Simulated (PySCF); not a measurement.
**Excited-state calculation, with input and output: C4H3FSe2**

C4H3FSe2, computed with TDDFT PBE0/def2-SVPD, vertical, gas phase, core orbitals frozen in the response (PySCF 2.14.0).

The geometry comes from this level: GFN2-xTB.

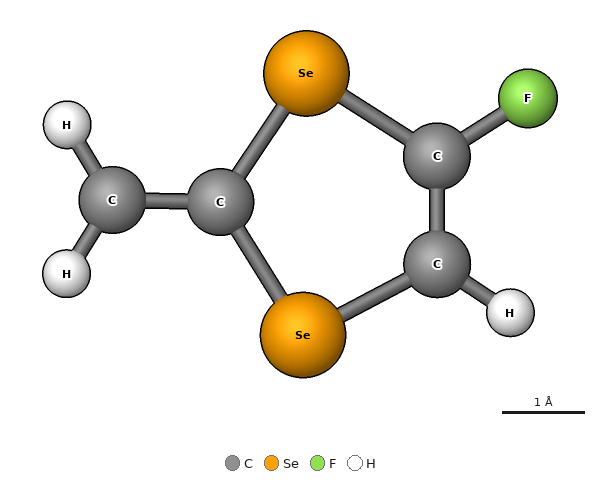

**Figure 1.** The structure (ball-and-stick view, seen on its broad side). Bond lengths as drawn: C–C 1.33 Å, C–F 1.34 Å, C–H 1.08 Å and C–Se 1.88 to 1.92 Å.

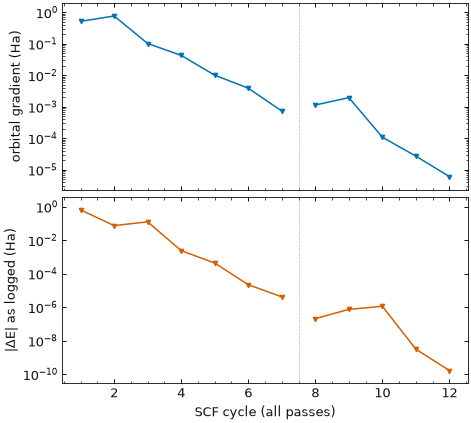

**Figure 2.** Convergence of the self-consistent field: orbital gradient and size of the energy change against the SCF cycle. The dotted line marks the change from a coarse to the final integration grid. The first 7 cycles use a coarse grid, the final grid takes over at cycle 8, and the field converges after 12 cycles in all.

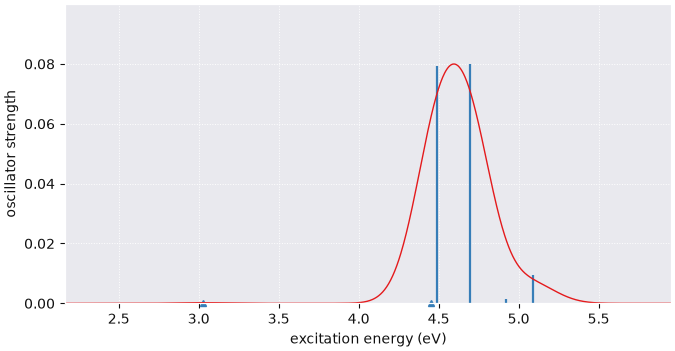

**Figure 3.** Computed excitations as sticks (degenerate states added up, dark ones marked on the axis), with a Gaussian envelope of 0.35 eV full width at half maximum, scaled to the tallest. Of the 6 states the lowest lies at 3.03 eV (f = 0.000); the strongest line is at 4.70 eV, or 264 nm (f = 0.080).

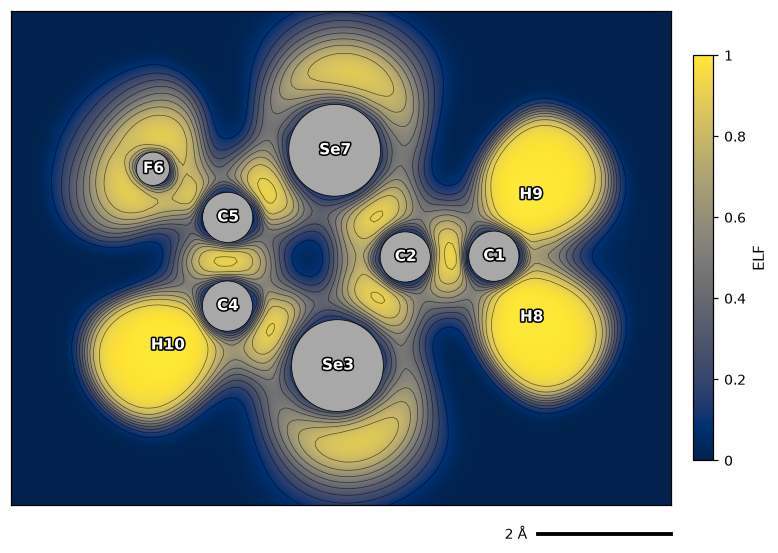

**Figure 4.** Electron localisation function on the molecular plane. Grey discs, where drawn, cover atomic cores. The section cuts through C, Se, F and H sites. C–C (1.33 Å): the ELF peaks at about 0.95 between the atoms; a double or triple bond. C–F (1.34 Å): the ELF peaks at about 0.85 between the atoms (a polar covalent bond). C–H (1.08 Å): the ELF climbs to about 1 towards the hydrogen, as it does in any bond to H (a covalent bond by its length). C–Se (1.92 Å): the ELF peaks at about 0.90 between the atoms (a covalent bond).

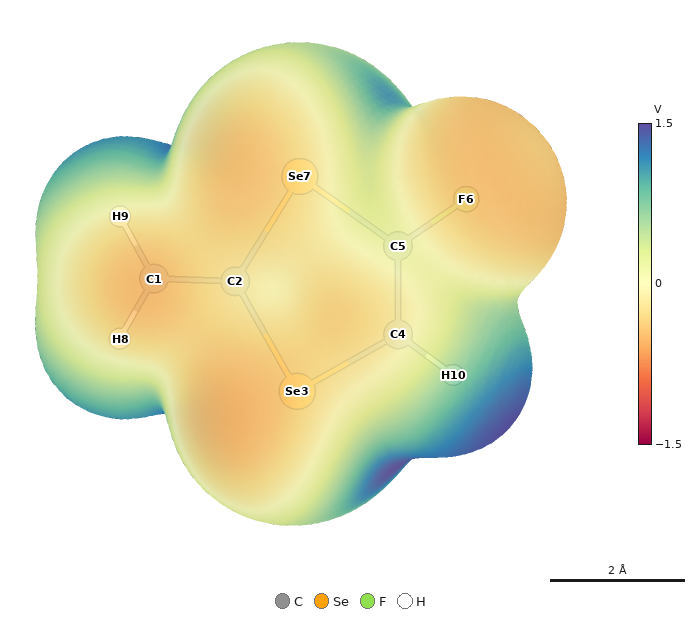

**Figure 5.** The molecular electrostatic potential painted on the density surface at 0.002 e/bohr³, seen at a tilt; red is negative and blue positive. Its dipole moment is 0.96 D.

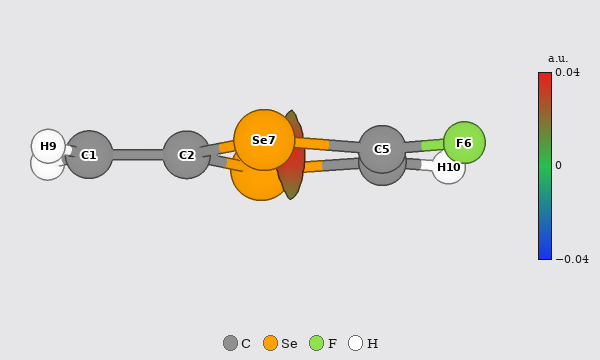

**Figure 6.** Non-covalent interaction (NCI) plot: the surface where the reduced density gradient is 0.5, for densities under 0.05 a.u., coloured by sign(λ₂)ρ; seen from the side.

These pictures come from the run below.

Input:
```
{"job": {"kind": "uv", "xc": "PBE0", "basis": "def2-SVPD", "nstates": 6, "ntriplets": 2}, "charge": 0, "multiplicity": 1}
C     -2.268089    -0.321158    -0.322324
C     -0.954678    -0.131963    -0.242072
Se     0.311910    -1.349921    -1.022735
C      1.797889    -0.352813    -0.453529
C      1.579936     0.764443     0.236880
F      2.569336     1.544322     0.687540
Se    -0.166406     1.370062     0.656767
H     -2.678248    -1.175630    -0.834082
H     -2.965580     0.368532     0.121970
H      2.782811    -0.711219    -0.703783
```

The first line tells a small driver script what to run in PySCF; the rest is the geometry in Å.

Command:
```bash
OMP_NUM_THREADS=1 python <driver script> task.json out
```

Log:
```
coarse grid: 48104 points
cycle   1  E = -5055.4610225948  dE = -6.563e-01  |g| = 5.208e-01  |ddm| = 5.653e+00
cycle   2  E = -5055.3858088739  dE =  7.521e-02  |g| = 7.706e-01  |ddm| = 1.500e+00
cycle   3  E = -5055.5123409547  dE = -1.265e-01  |g| = 1.032e-01  |ddm| = 1.033e+00
cycle   4  E = -5055.5147462023  dE = -2.405e-03  |g| = 4.328e-02  |ddm| = 2.316e-01
cycle   5  E = -5055.5151841296  dE = -4.379e-04  |g| = 1.016e-02  |ddm| = 7.132e-02
cycle   6  E = -5055.5152064731  dE = -2.234e-05  |g| = 3.939e-03  |ddm| = 2.806e-02
cycle   7  E = -5055.5152106698  dE = -4.197e-06  |g| = 7.392e-04  |ddm| = 7.277e-03
final grid: 98704 points
cycle   8  E = -5055.5151978708  dE =  2.105e-07  |g| = 1.152e-03  |ddm| = 6.261e-03
cycle   9  E = -5055.5151971231  dE =  7.477e-07  |g| = 1.968e-03  |ddm| = 5.347e-03
cycle  10  E = -5055.5151982673  dE = -1.144e-06  |g| = 1.092e-04  |ddm| = 3.483e-03
cycle  11  E = -5055.5151982704  dE = -3.107e-09  |g| = 2.730e-05  |ddm| = 2.090e-04
cycle  12  E = -5055.5151982706  dE = -1.673e-10  |g| = 6.104e-06  |ddm| = 5.466e-05
converged SCF energy = -5055.5151982706

Static polarisability (au): isotropic 98.480, principal 64.078 111.952 119.409

Singlet excitations
state   eV       nm        f      main configurations
  1   3.0278    409.5   0.00034   H->L 0.99
  2   4.4497    278.6   0.00014   H->L+3 0.79, H-1->L 0.17
  3   4.4898    276.1   0.07923   H->L+1 0.86, H->L+2 0.12
  4   4.6972    264.0   0.07998   H->L+2 0.85, H->L+1 0.12
  5   4.9241    251.8   0.00160   H-1->L 0.71, H->L+3 0.19
  6   5.0901    243.6   0.00937   H->L+4 0.90

Triplet excitations (Tamm-Dancoff, eV): 2.7565 3.2395
```

Results in brief:

```csv
quantity,value
outcome,converged
total energy,−5055.515198 hartree
HOMO,−5.76 eV
LUMO,−1.34 eV
dipole moment,0.96 D
mean polarisability,98.48 a.u.
lowest singlet excitation,3.03 eV
hardware,"1 CPU thread, shared host"
wall time,36 s
peak memory,0.89 GiB
```

Notes:

Spin–orbit coupling is left out, which matters for the heavy atoms.

Hardware: one thread of Arm Neoverse V2. The machine was shared with other jobs.
